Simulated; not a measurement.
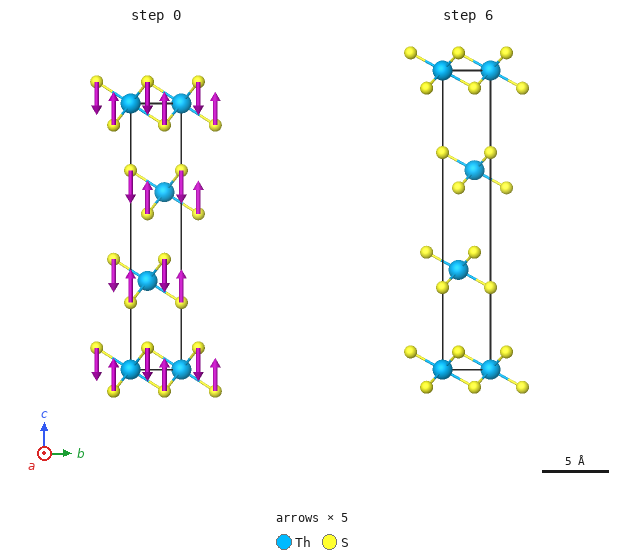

The structure of a crystal of ThS2 (built on the CdCl2 type) (coarse preliminary run) before (left) and after (right) a relaxation, at one scale. The purple arrows give the displacements (the part carried along by the change of the cell is left out), magnified 5 times.

Style: ball-and-stick. Shown: the conventional cell (3 times the calculation's cell), along the a axis. Lengths and directions refer to the drawn axes.

Method: DFT PBEsol, scalar-relativistic, plane waves, PAW.

Input
```yaml
crystal:
  lattice:
    - [2.2266316997, 1.2855464112, 6.7319462299]
    - [-2.2266316997, 1.2855464112, 6.7319462299]
    - [0.0, -2.5710928225, 6.7319462299]
  atoms:
    - { symbol: Th, position: [0.0, 0.0, 0.0] }
    - { symbol: S, position: [0.252, 0.252, 0.252] }
    - { symbol: S, position: [0.748, 0.748, 0.748] }
basis:
  ecutwfc: 420
  ecutrho_ratio: 4
kpoints:
  mp_grid: { grid: [6, 6, 6] }
hamiltonian:
  xc: pbesol
scf:
  occupations: { method: gaussian, width: 0.05 }
output:
  forces: true
  stress: true
  eigenvalues: true
relax:
  f_tol: 0.04
  max_steps: 40
  cell: { stress_tol: 0.4, fix: [volume] }
```

Command:
```bash
dft run input.yaml --threads 4 --pin off --max-ram 4096MiB --backend cpu --events-out ev --progress --plain --runs-dir out
```

Describe what moved and what it gained.

The energy falls by 1.372 eV per cell of the calculation in 5 accepted moves (6 points after the start). The largest force component goes from 2.3 to 0.018 eV/Å. The pressure goes from −11.84 to −0.14 GPa. The SCF was repeated once at an unchanged geometry on a basis and grid sized afresh for the cell, which shifted the energy by 1.6 meV per cell of the calculation at most. The largest moves relative to the cell, 0.51 Å, are those of S2 and S3. S2 goes along +c. Th stays in place. The drawn cell changes at constant volume: a = b 4.453 → 4.201 Å (−5.7 %), c 20.196 → 22.696 Å (+12.4 %). Among the contacts that change: Th1–S2 3.051 → 2.771 Å. Among the angles between lasting bonds that change: S2–Th1–S3 86.3° → 81.4°, Th1–S3–Th1 93.7° → 98.6°, S2–Th1–S2 93.7° → 98.6°. The space group stays R-3m (No. 166). Cost: 17 s on 4 threads of Arm Neoverse N1, with other jobs on the host, peak memory 0.45 GiB.
